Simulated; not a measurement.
# C24H14 (SMILES C#Cc1ccc(C#Cc2ccc(C#Cc3ccccc3)cc2)cc1): what the fields show

The calculation's input:

```
crystal:
  periodic: [false, false, false]
  atoms:
    - {symbol: C, position_ang: [10.311945, 0.179586, 0.818522]}
    - {symbol: C, position_ang: [9.097572, 0.157500, 0.722331]}
    - {symbol: C, position_ang: [7.677279, 0.131581, 0.609606]}
    - {symbol: C, position_ang: [7.025575, 0.825689, -0.433163]}
    - {symbol: C, position_ang: [5.640688, 0.800230, -0.543397]}
    - {symbol: C, position_ang: [4.856746, 0.080356, 0.385979]}
    - {symbol: C, position_ang: [3.438007, 0.054935, 0.273307]}
    - {symbol: C, position_ang: [2.217461, 0.035788, 0.175179]}
    - {symbol: C, position_ang: [0.798673, 0.012505, 0.062731]}
    - {symbol: C, position_ang: [0.151490, -0.988402, -0.695911]}
    - {symbol: C, position_ang: [-1.233525, -1.010924, -0.805003]}
    - {symbol: C, position_ang: [-2.024227, -0.032761, -0.161217]}
    - {symbol: C, position_ang: [-3.443161, -0.056384, -0.272953]}
    - {symbol: C, position_ang: [-4.663454, -0.079435, -0.369128]}
    - {symbol: C, position_ang: [-6.084472, -0.103410, -0.481949]}
    - {symbol: C, position_ang: [-6.733076, 0.592540, -1.525477]}
    - {symbol: C, position_ang: [-8.123152, 0.565977, -1.630994]}
    - {symbol: C, position_ang: [-8.888848, -0.150909, -0.705200]}
    - {symbol: C, position_ang: [-8.255530, -0.844368, 0.331787]}
    - {symbol: C, position_ang: [-6.866108, -0.824580, 0.447000]}
    - {symbol: C, position_ang: [-1.376568, 0.967888, 0.597466]}
    - {symbol: C, position_ang: [0.008406, 0.990684, 0.706805]}
    - {symbol: C, position_ang: [5.509999, -0.614657, 1.428371]}
    - {symbol: C, position_ang: [6.894938, -0.589073, 1.538264]}
    - {symbol: H, position_ang: [11.382565, 0.199920, 0.904140]}
    - {symbol: H, position_ang: [7.624971, 1.384956, -1.155866]}
    - {symbol: H, position_ang: [5.142860, 1.340030, -1.352744]}
    - {symbol: H, position_ang: [0.755407, -1.748433, -1.197957]}
    - {symbol: H, position_ang: [-1.726429, -1.788792, -1.393511]}
    - {symbol: H, position_ang: [-6.130522, 1.151065, -2.246352]}
    - {symbol: H, position_ang: [-8.614035, 1.109130, -2.443875]}
    - {symbol: H, position_ang: [-9.979002, -0.170284, -0.792607]}
    - {symbol: H, position_ang: [-8.850184, -1.406589, 1.057767]}
    - {symbol: H, position_ang: [-6.366571, -1.364814, 1.255269]}
    - {symbol: H, position_ang: [-1.980605, 1.727970, 1.099252]}
    - {symbol: H, position_ang: [0.501214, 1.768799, 1.295100]}
    - {symbol: H, position_ang: [4.910828, -1.174294, 2.150911]}
    - {symbol: H, position_ang: [7.392825, -1.129007, 2.347545]}
basis:
  gaussian: {orbitals: def2-TZVP, fitting: {mean_field: def2-universal-jkfit}, initial_orbitals: start.molden}
hamiltonian: {xc: pbe0, dispersion: d4}
scf: {omitted_lower_state_checks: [starts]}
output: {orbitals: {seedname: orbitals}}
```

Launched as:

```sh
dft run in.yaml --threads 2 --pin off --events-out ev --progress --plain --max-ram 32768MiB --backend cuda --devices 0, --max-vram 18GiB
```

Geometry: r2SCAN-D4/def2-SVP.

Theory: RKS PBE0-D4/def2-TZVP.

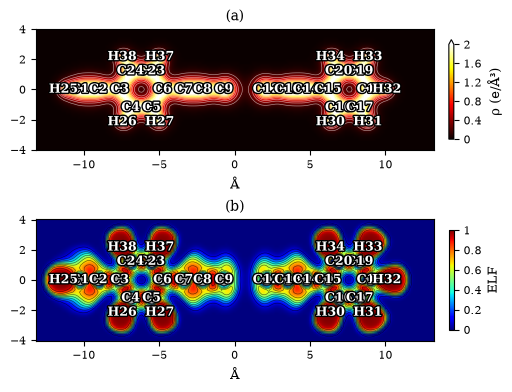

Figure 1. (a) total electron density; (b) ELF on the plane of atoms C19, C20 and H34. Grey discs cover the atomic cores in the ELF map.

> Interpret the plot.

The plane passes through C and H nuclei. C–C (1.22 Å): ρ at the midpoint is about 2.7 e/Å³; the ELF peaks at about 0.85 between the atoms; a multiple bond. C–H (1.07 Å): the density is about 2.1 e/Å³ at the midpoint; the ELF climbs to about 1 towards the hydrogen, as it does in any bond to H: an ordinary covalent bond to hydrogen. C–C (1.41 Å): ρ is about 2.1 e/Å³ halfway; the ELF peaks at about 0.95 between the atoms: a covalent bond.

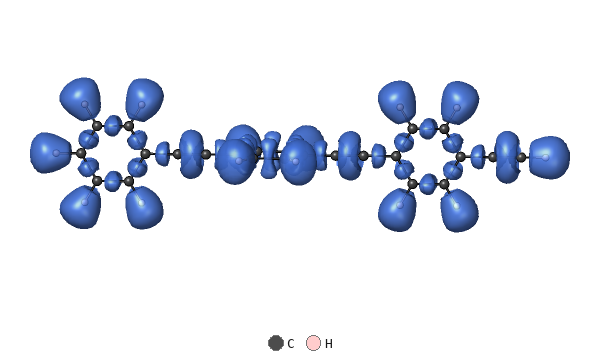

Figure 2. Isosurface of the electron localisation function at 0.75 (blue), seen across its widest extent. Core shells and regions of very low density are left out.

> Describe the localisation domains.

The surface consists of 26 regions between bonded C–C atoms (shared pairs) and 14 regions around hydrogen nuclei.

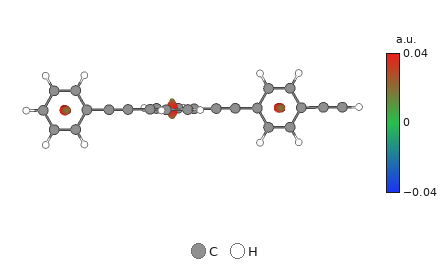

Figure 3. Non-covalent interaction (NCI) plot: the surface where the reduced density gradient is 0.6, for densities under 0.05 a.u., coloured by sign(λ₂)ρ; seen at a tilt.

> What holds or crowds the atoms apart from the covalent bonds?

Inside the ring or cage of C15, C16, C17, C18, C19 and C20: steric crowding (red); inside the ring or cage of C9, C10, C11, C12, C21 and C22: steric crowding (red); inside the ring or cage of C3, C4, C5, C6, C23 and C24: steric crowding (red).

The PBE0-D4/def2-TZVP single point behind this (38 atoms in its input) took 6 s (wall time) on one NVIDIA H100 GPU, with 2 threads of AMD EPYC 7R13. The host and GPU were shared, and the program was a development build.
